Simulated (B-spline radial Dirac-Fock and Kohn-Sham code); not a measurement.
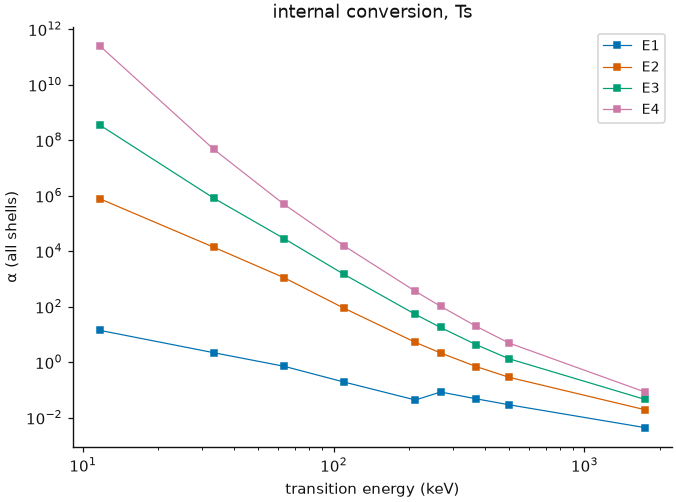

Fig. 1. Total internal conversion coefficients against transition energy, at the marked points and joined by straight lines (also across edges). The total sums all shells and leaves out internal pair formation. It refers to tennessine (Z = 117). Method: a Dirac–Hartree–Slater potential of the neutral atom, no hole, surface-current nucleus (computed with a B-spline radial atomic code).

E1 goes from 13.8 at 11.7 keV to 0.00434 at 1740 keV; E2 goes from 762000 at 11.7 keV to 0.0192 at 1740 keV; E3 goes from 3.45 × 10⁸ at 11.7 keV to 0.0452 at 1740 keV; E4 goes from 2.46 × 10¹¹ at 11.7 keV to 0.0836 at 1740 keV.
